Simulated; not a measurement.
# Band structure of 1T-SnSSe monolayer

1T-SnSSe monolayer, a = 3.745 Å in the plane. These bands were calculated with the PBE functional (a plane-wave cutoff of 420 eV and 12 × 12 × 1 k-points). Zero is the top of the valence band.

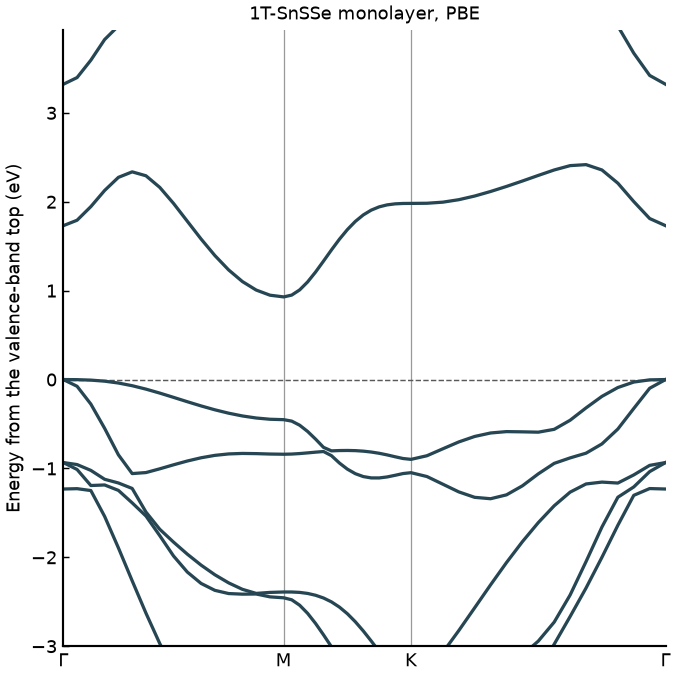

Along this path the valence-band top lies at Γ and the conduction-band bottom at M. The gap between them is 0.93 eV and indirect; the smallest vertical gap is 1.38 eV, at M. Gaps from PBE tend to fall short of measured ones, often by a third or more. Spin–orbit coupling is left out.

Cost of the run (SCF, bands and DOS, PBE-D3(BJ), SnSeS, 3 atoms, k-mesh 12×12×1, cutoff 420 eV): 13 s of wall time on 2 threads of Arm Neoverse V1, shared host.
